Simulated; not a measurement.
# C2H8BClSi (SMILES CB(C)[SiH2]Cl): what the fields show

```xyz
13

C    -1.1362   -0.9244    0.8348
B    -0.0377   -0.1978   -0.0012
C    -0.2543    0.1720   -1.5084
Si    1.7219    0.3209    0.8716
Cl    1.9245   -0.5315    2.7762
H    -1.9129   -1.4357    0.2434
H    -0.7520   -1.5848    1.6278
H    -1.6479   -0.0987    1.3761
H     0.3452    1.0067   -1.9044
H     0.0847   -0.7322   -2.0580
H    -1.3131    0.3087   -1.7853
H     2.9106   -0.1056    0.0675
H     1.8244    1.8062    1.0392
```

Level of theory: RKS r2SCAN/def2-SVP.

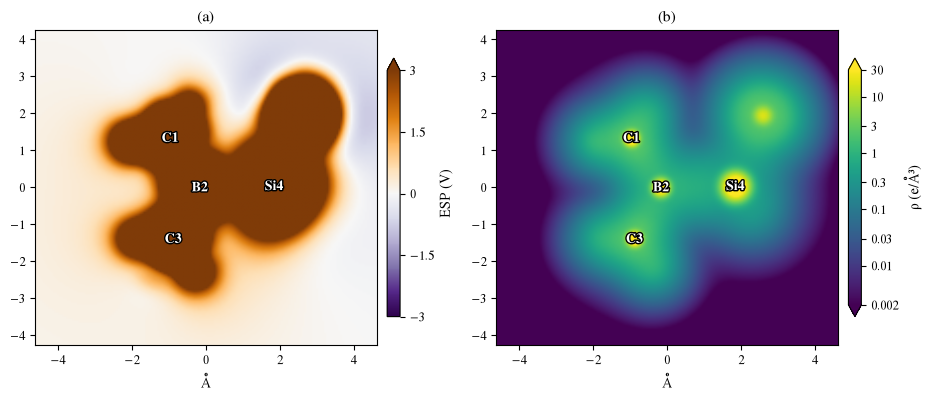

Figure 1. (a) electrostatic potential; (b) total electron density on the plane of atoms C1, B2 and C3.

What does the map show?

Answer. The section cuts through C, B and Si sites. C–B (1.56 Å): ρ is about 1.4 e/Å³ halfway. Si–B (2.03 Å): ρ is about 0.8 e/Å³ halfway. In this plane, outside the dense part of the molecule, the potential is most negative (−0.8 V) near Cl5, which lies off the plane.

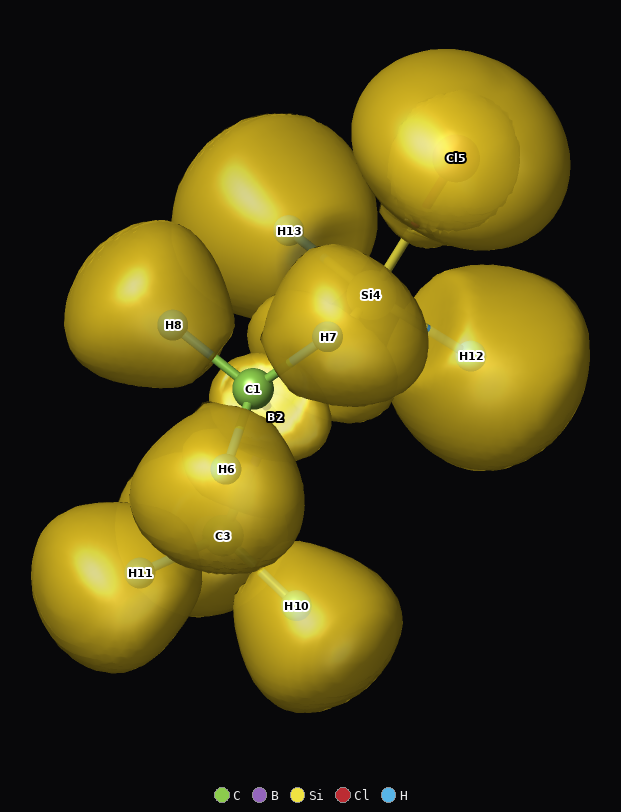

Figure 2. Isosurface of the ELF at 0.8 (yellow), seen at an oblique angle. Only the valence region is drawn (cores and ρ < 0.01 e/Å³ removed).

Describe the localisation domains.

Answer. The ELF exceeds this value in two regions between bonded B–C atoms (shared pairs), one region between bonded B–Si atoms (shared pairs), eight regions around hydrogen nuclei and one region on Cl in which the atom's valence shell and bonds are merged. Profiles from the grid: C–B (1.56 Å): the ELF peaks at about 0.95 between the atoms (a covalent bond). Si–B (2.03 Å): the ELF peaks at about 1 between the atoms; a shared electron pair.

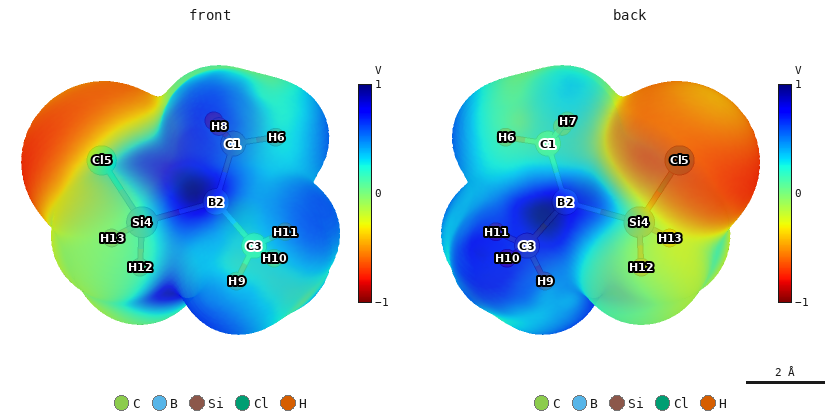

Figure 3. The molecular electrostatic potential painted on the density surface at 0.001 e/bohr³, seen from the front and from behind; the colour scale runs from red (negative) to blue (positive).

Describe the electrostatic potential map.

Answer. The most negative region (about −0.7 V) lies over Cl5, the most positive (about +1.0 V) over B2.

Run time: the r2SCAN/def2-SVP relaxation behind this (13 atoms in its input) needed 1.9 min of wall time on 2 threads of Arm Neoverse V1, with a peak memory of 0.18 GiB. The command was `dft run input.yaml --threads 2 --pin off --max-ram 3072MiB --backend cpu --events-out ev --progress --plain --runs-dir out`. The host was shared, and the program was a development build.
